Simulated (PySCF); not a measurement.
C2H6F3GeN

```xyz
13

F    -1.1031   -0.2712   -1.4047
C    -1.4915   -0.0496   -0.1334
F    -1.5799    1.2814    0.0005
F    -2.7289   -0.5422   -0.0138
C    -0.4986   -0.6575    0.8497
N     0.7442    0.0615    0.8649
Ge    1.6151    0.3731   -0.7178
H    -0.3194   -1.6830    0.5118
H    -0.9645   -0.6821    1.8387
H     0.6850    0.8789    1.4586
H     1.7247   -0.9617   -1.3708
H     2.9432    0.8849   -0.2683
H     0.9694    1.3683   -1.6333
```

Geometry: GFN2-xTB.

These are results of CAM-B3LYP/def2-SVPD, SCF density, gas phase in PySCF 2.14.0, not measurements.

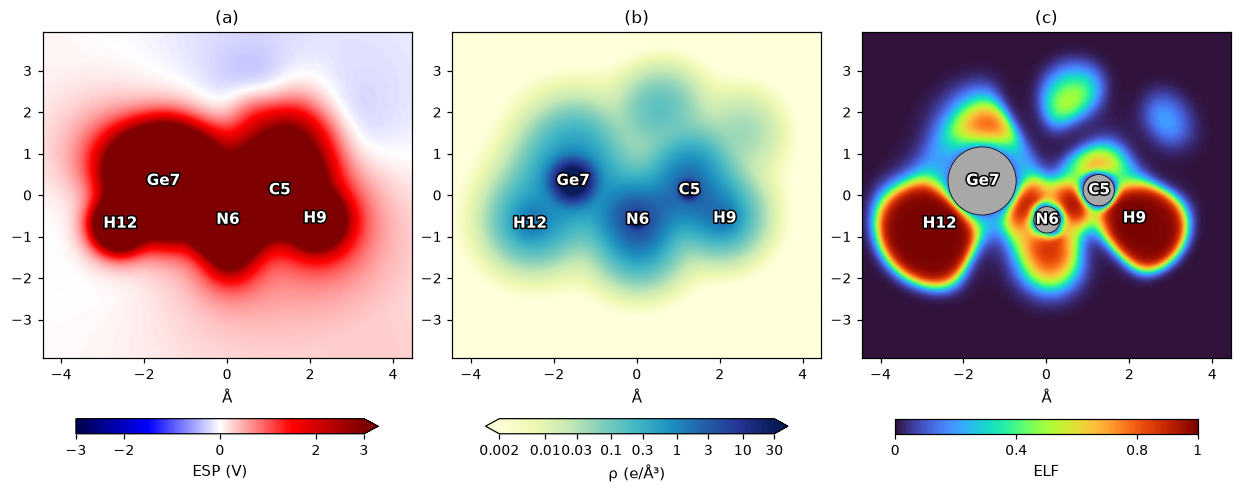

Figure 1. (a) electrostatic potential; (b) total electron density; (c) ELF on the plane of atoms N6, C5 and H9. Grey discs cover the atomic cores in the ELF map.

> Interpret the plot.

The section cuts through C, N, Ge and H sites.
C–N (1.44 Å): ρ at the midpoint is about 2 e/Å³; the ELF peaks at about 0.95 between the atoms, as expected for a covalent bond.
Ge–N (1.83 Å): ρ at the midpoint is about 0.97 e/Å³; the ELF peaks at about 0.90 in the valence shell of N, 0.6 Å from its nucleus, and is about 0.50 at the midpoint.
C–H (1.09 Å): the density is about 2 e/Å³ at the midpoint; the ELF climbs to about 1 towards the hydrogen, as it does in any bond to H: a covalent bond by its length.
Ge–H (1.49 Å): ρ at the midpoint is about 1.2 e/Å³; the ELF climbs to about 1 towards the hydrogen.
In this plane, outside the dense part of the molecule, the potential is most negative (−0.3 V) near F1, which lies off the plane.

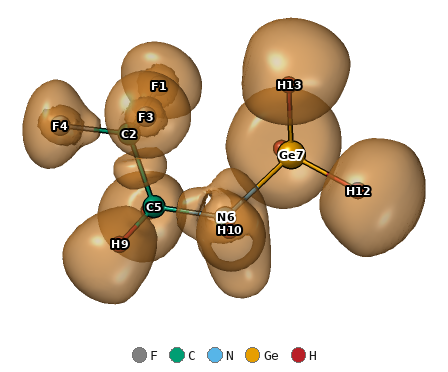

Figure 2. Isosurface of the electron localisation function at 0.75 (orange), seen across its widest extent. Only the valence region is drawn (cores and ρ < 0.01 e/Å³ removed).

> What do the ELF domains correspond to?

The ELF exceeds this value in one region between bonded C–C atoms (shared pairs), five regions around hydrogen nuclei, three regions on F in which the atom's valence shell and bonds are merged and one joined region spread over several atoms (H, N), in which their bonds and any lone pairs are merged.


C–F (1.34 Å): the ELF peaks at about 0.85 between the atoms (a polar covalent bond).

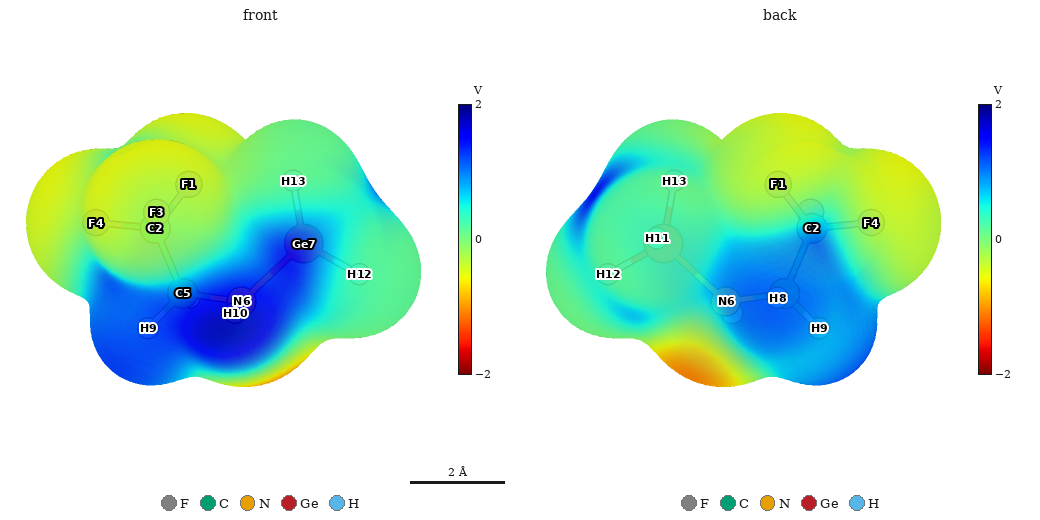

Figure 3. The electrostatic potential painted on the density surface at 0.002 e/bohr³, seen from the front and from behind; red is negative and blue positive.

> Where is the surface potential most negative and most positive?

The most negative region (about −1.0 V) lies over N6, the most positive (about +1.8 V) over H10. N6 is a likely acceptor of a hydrogen bond.

The TDDFT CAM-B3LYP/def2-SVPD run behind this (13 atoms in its input) took 71 s on one thread of Arm Neoverse V1, with a peak memory of 0.95 GiB. The host was shared, so the time is rough.
